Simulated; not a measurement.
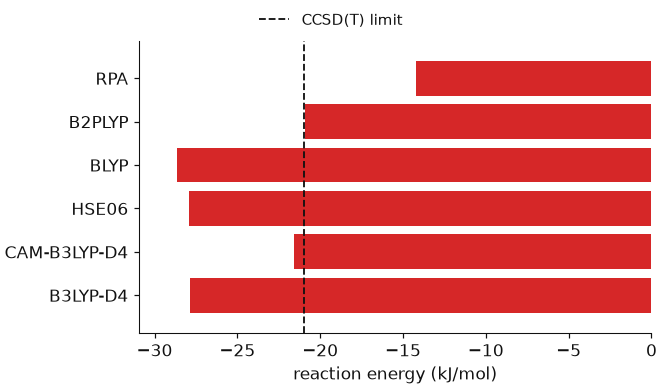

Electronic reaction energy of C₂H₆Cl₂Ge ([CH3][Ge]([CH3])([Cl])[Cl]) + SiH₄ ([SiH4]) → CH₆Cl₂GeSi ([CH3][Ge]([SiH3])([Cl])[Cl]) + CH₄ (C) (SMILES in brackets) at several levels (functionals in def2-TZVPP unless a basis is named), isolated molecules at PBE0-D4 triple-zeta geometries, minima by their frequencies, no zero-point or thermal terms. The line is frozen-core CCSD(T) at the basis limit (MP2 extrapolated from triple and quadruple zeta, plus CCSD(T) less MP2 in a smaller set). RPA and B2PLYP hold a correlation term that converges slowly with the basis, so part of the distance to the limit is basis error. No dispersion term is added to B2PLYP, BLYP and HSE06. The limit lies 4.4 kJ/mol from CCSD(T)/def2-TZVPP, so the line itself is uncertain by a part of that.

### Which level comes closest to the line (CCSD(T) limit), and which misses most?

Closest B2PLYP (−20.9 kJ/mol), against −21.0 kJ/mol; farthest BLYP (−28.6 kJ/mol).

### Give the values.

| level | kJ/mol | less CCSD(T) limit |
| --- | --- | --- |
| RPA | −14.2 | 6.8 |
| B2PLYP | −20.9 | 0.1 |
| BLYP | −28.6 | −7.7 |
| HSE06 | −27.9 | −6.9 |
| CAM-B3LYP-D4 | −21.6 | −0.6 |
| B3LYP-D4 | −27.9 | −6.9 |
| CCSD(T) limit | −21.0 | 0.0 |

Note: no scalar relativity up to krypton; outer-core shells are correlated without core-valence functions, which makes the correlated values less sure.
